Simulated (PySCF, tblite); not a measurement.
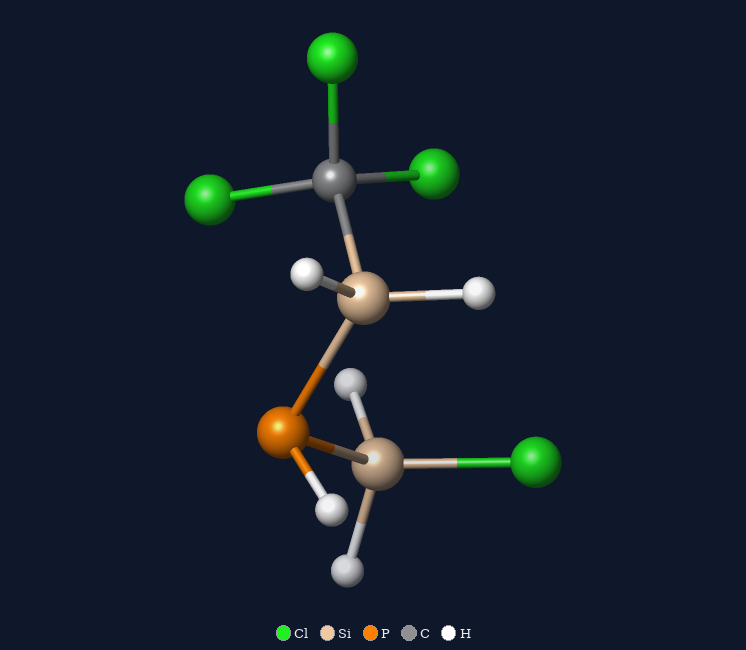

The computed structure is the end point of a GFN2-xTB optimisation. A GFN2-xTB frequency run at this geometry shows a minimum.

Describe the molecule.

It has 13 atoms: 1 carbon, 5 hydrogen, 4 chlorine, 1 phosphorus and 2 silicon (CH₅Cl₄PSi₂). SMILES: `Cl[SiH2]P[SiH2]C(Cl)(Cl)Cl`. It has no ring. Among its groups: C–Cl bond, Si–H bond. The point group is C1. Coordination: 2 Si tetrahedral; 1 P trigonal pyramidal; 1 C tetrahedral.

More results for the same structure follow; atom numbers are the same in all pictures, views and colours differ.

**Shape**

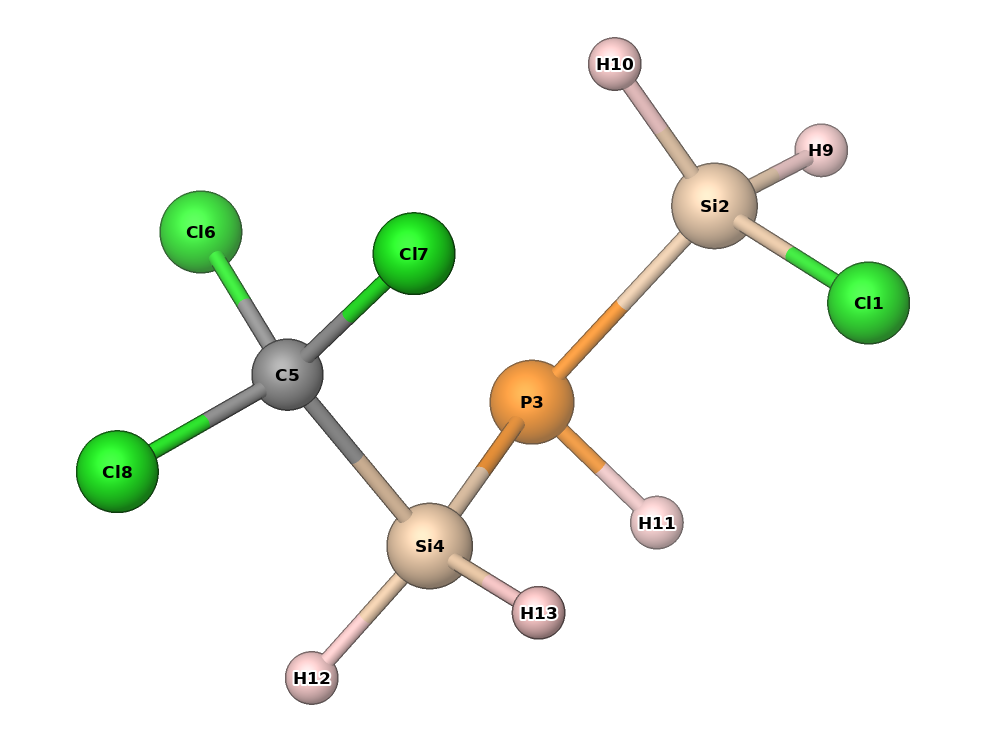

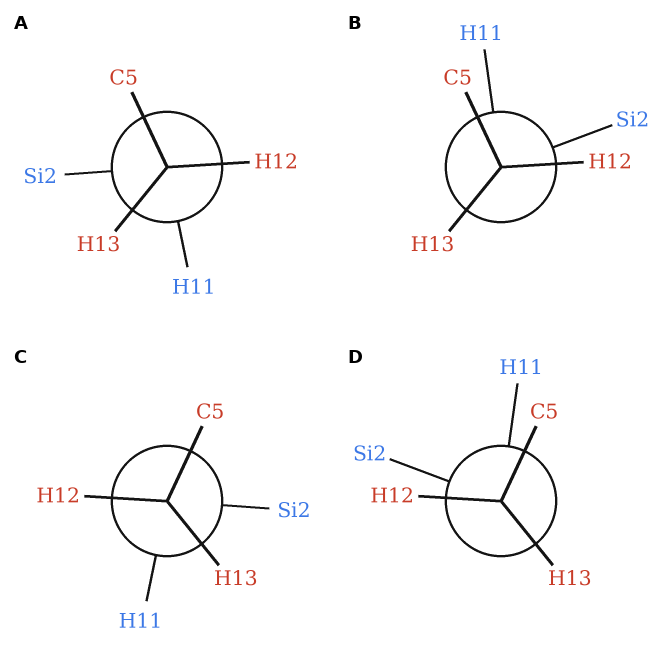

Atoms fade into the background with distance from the viewer. Bonds that would overlap in a projection are set slightly apart. A GFN2-xTB frequency run at this geometry shows a minimum.

Which Newman projection shows the view along Si4–P3, with Si4 in front?

Answer. C. The torsion angle C5–Si4–P3–Si2 is 69°, synclinal (gauche).

**NMR shielding**

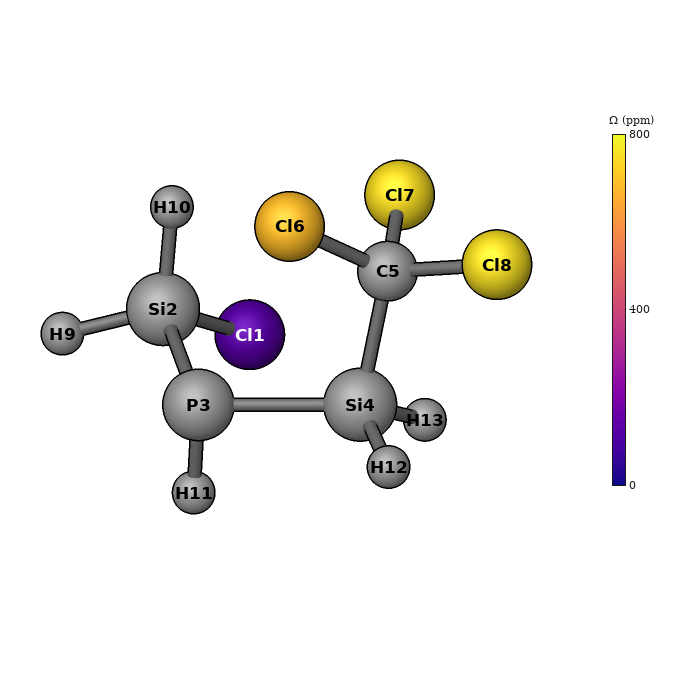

The Cl atoms are coloured by the span of their shielding tensor. A GFN2-xTB frequency run at this geometry shows a minimum. Properties computed with GIAO PBE0/pcSseg-1 NMR shielding, non-relativistic, gas phase (PySCF 2.14.0). Principal shieldings σ11 ≤ σ22 ≤ σ33, span Ω = σ33 − σ11, skew κ = 3(σiso − σ22)/Ω.

Give the shielding tensors of the Cl atoms.

```csv
atom,σ11,σ22,σ33,σiso,Ω,κ
Cl1,920.1,951.0,1045.0,972.0,124.9,0.50
Cl6,186.9,468.4,873.1,509.5,686.3,0.18
Cl7,155.5,429.8,905.3,496.9,749.7,0.27
Cl8,167.8,417.0,923.0,502.6,755.2,0.34
```

Shieldings and span in ppm.

**Electronic properties**

A GFN2-xTB frequency run at this geometry shows a minimum. Method: CAM-B3LYP/def2-SVPD, gas phase (PySCF 2.14.0). Excitations: vertical, linear response.

What does the calculation give?

- dipole moment: 1.65 D
- HOMO energy (Kohn–Sham orbital): −8.84 eV
- LUMO energy (Kohn–Sham orbital): −0.03 eV
- HOMO–LUMO gap: 8.81 eV
- mean static polarisability: 143.0 bohr³
- lowest vertical singlet excitation: 5.71 eV
- its oscillator strength: 0.015
- brightest of the 8 lowest singlets: 6.31 eV
- its oscillator strength: 0.06

**Quadrupole coupling**

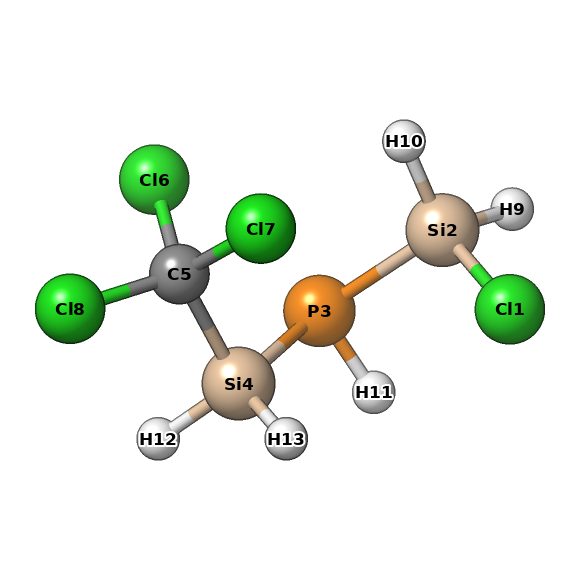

A GFN2-xTB frequency run at this geometry shows a minimum. Electric field gradients from the ground-state density, PBE0/pcSseg-1 (PySCF 2.14.0), non-relativistic apart from any core potentials.

Give the largest field-gradient component, the quadrupole coupling constant and the asymmetry for 35Cl at Cl1 (Q = −81.7 mb), 35Cl at Cl6 (Q = −81.7 mb), 35Cl at Cl7 (Q = −81.7 mb), 35Cl at Cl8 (Q = −81.7 mb), 2H at H9 (Q = 2.86 mb), 2H at H10 (Q = 2.86 mb).

```json
{"atom": "Cl1", "V_zz (a.u.)": "2.143", "e²qQ/h (MHz)": "−41.1", "η": "0.06"}
{"atom": "Cl6", "V_zz (a.u.)": "4.181", "e²qQ/h (MHz)": "−80.3", "η": "0.02"}
{"atom": "Cl7", "V_zz (a.u.)": "4.204", "e²qQ/h (MHz)": "−80.7", "η": "0.03"}
{"atom": "Cl8", "V_zz (a.u.)": "4.242", "e²qQ/h (MHz)": "−81.4", "η": "0.02"}
{"atom": "H9", "V_zz (a.u.)": "0.160", "e²qQ/h (MHz)": "0.107", "η": "0.03"}
{"atom": "H10", "V_zz (a.u.)": "0.163", "e²qQ/h (MHz)": "0.110", "η": "0.03"}
```

**Charges**

The questions are on Mulliken charges. A GFN2-xTB frequency run at this geometry shows a minimum. Method: PBE0/pcSseg-1, gas phase (PySCF 2.14.0).

List the Mulliken charges.

```csv
atom,value (e)
Cl1,−0.29
Si2,0.50
P3,−0.37
Si4,0.59
C5,−0.54
Cl6,0.03
Cl7,0.02
Cl8,0.03
H9,−0.03
H10,−0.01
H11,0.09
H12,−0.01
H13,−0.01
```

Mulliken values depend strongly on the basis set and can even reverse the polarity of a bond. The geometry is semi-empirical. Around P, Si such bond lengths and angles can be off by a tenth of an ångström or more and by several degrees, and values that hang on the shape move with them.

Wall time of the runs with 13 atoms in the input: PBE0/pcSseg-1 NMR shielding in PySCF, 75 s; TDDFT CAM-B3LYP/def2-SVPD in PySCF, 2.7 min. They ran on one thread of Arm Neoverse N1. The hosts were shared, so the times are rough.
